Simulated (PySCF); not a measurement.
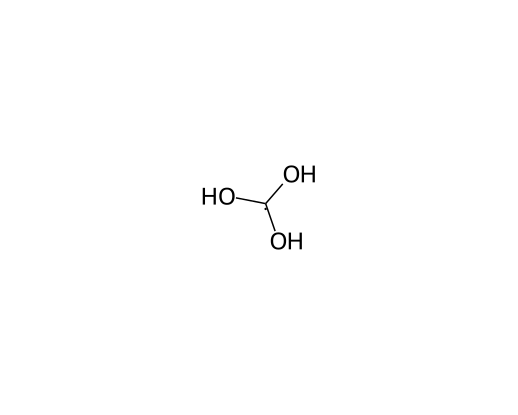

The species is neutral and a spin doublet.

Question: Write the SMILES.

Answer: O[C](O)O

Question: Give the formula, hydrogens included.

Answer: CH3O3.

Question: An optimisation with PBE0/def2-TZVP gave a structure of which point group?

Answer: C3.

The parts below concern this one geometry. Atoms keep their numbers from picture to picture. The computed structure is the end point of a PBE0/def2-TZVP optimisation.

### Spin distribution

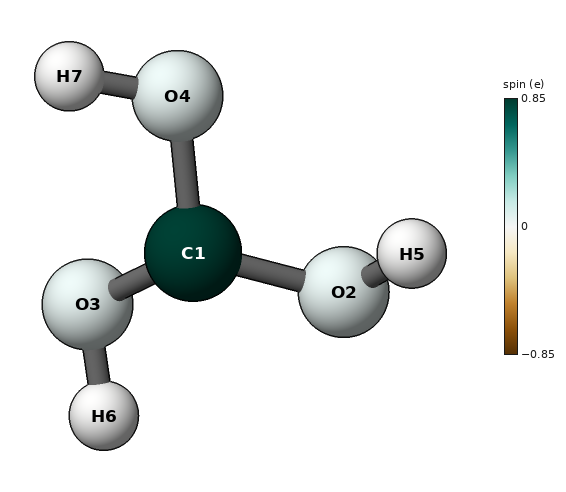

Atoms are coloured by their Mulliken spin populations. Level of theory: UKS-based PBE0, C def2-TZVP, O def2-TZVP, H def2-TZVP; non-relativistic; density fitting (PySCF 2.14.0).

Give the Mulliken spin populations atom by atom.

```json
{"atom": "C1", "value (e)": "0.84"}
{"atom": "O2", "value (e)": "0.06"}
{"atom": "O3", "value (e)": "0.06"}
{"atom": "O4", "value (e)": "0.06"}
{"atom": "H5", "value (e)": "0.00"}
{"atom": "H6", "value (e)": "0.00"}
{"atom": "H7", "value (e)": "0.00"}
```

### Bond orders

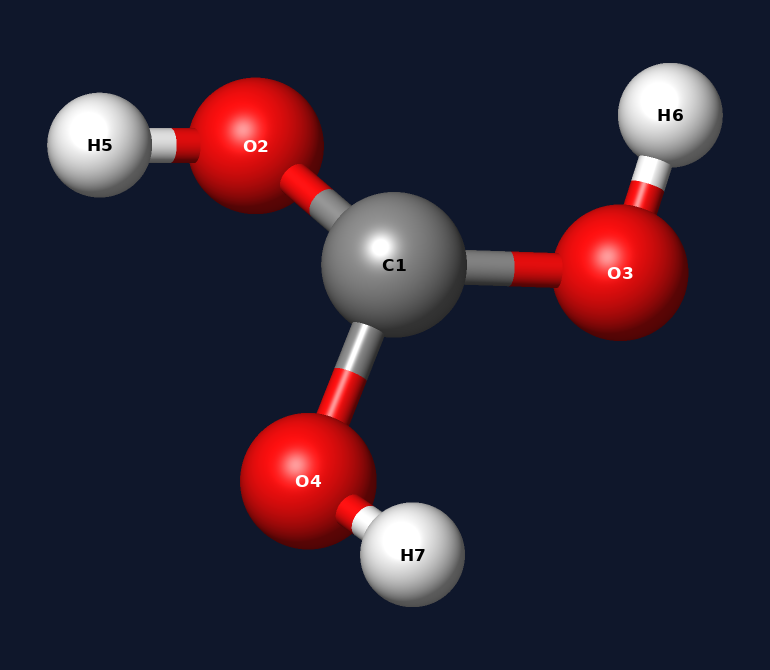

Every bond is drawn as one stick. Level of theory: PBE0/def2-TZVP (PySCF 2.14.0).

List the Mayer bond orders of C1–O2, O2–H5 (one bond of each equivalent set).

```tsv
bond	Mayer order	length (Å)
C1–O2	1.10	1.362
O2–H5	0.87	0.962
```

### Electronic properties

Level of theory: UKS-based PBE0, C def2-TZVP, O def2-TZVP, H def2-TZVP; non-relativistic; density fitting (PySCF 2.14.0).

Predict the main results.

- dipole moment: 1.47 D
- HOMO energy (Kohn–Sham orbital): −5.05 eV
- ⟨S²⟩ of the determinant: 0.753
- mean static polarisability: 26.3 bohr³
- ideal-gas entropy at 298 K (rigid rotor, harmonic): 283.7 J/(mol K)
- harmonic zero-point energy: 128.2 kJ/mol

### Charges

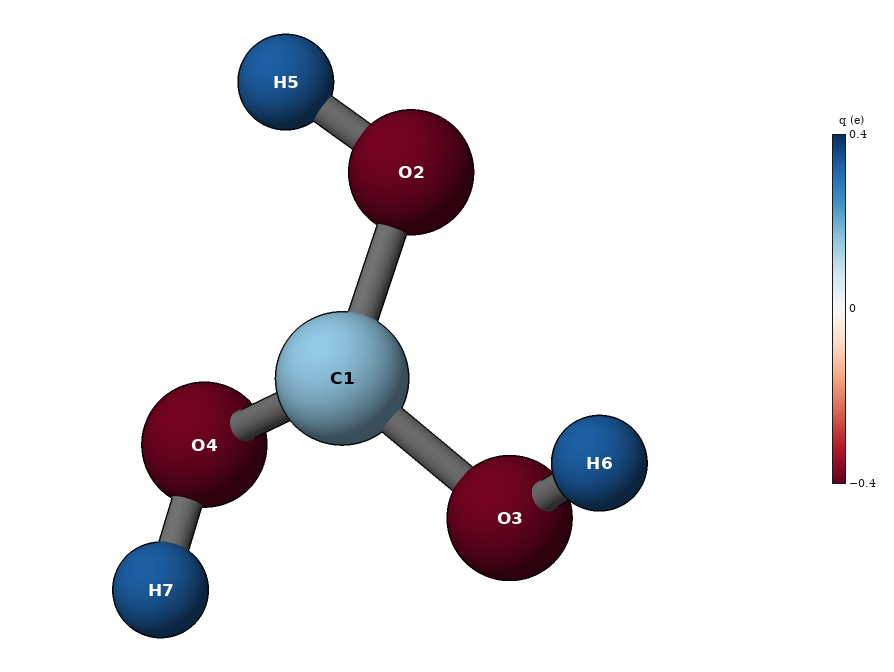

Atoms are coloured by their Mulliken charges. Properties computed with UKS-based PBE0, C def2-TZVP, O def2-TZVP, H def2-TZVP; non-relativistic; density fitting (PySCF 2.14.0).

Give the Mulliken charges atom by atom.

| atom | value (e) |
| --- | --- |
| C1 | 0.17 |
| O2 | −0.39 |
| O3 | −0.39 |
| O4 | −0.39 |
| H5 | 0.33 |
| H6 | 0.33 |
| H7 | 0.33 |

Mulliken values depend strongly on the basis set.

The PySCF run behind this (7 atoms in its input) took 84 s (wall time) on 4 threads of Arm Neoverse V1. The host was shared, so the time is rough.
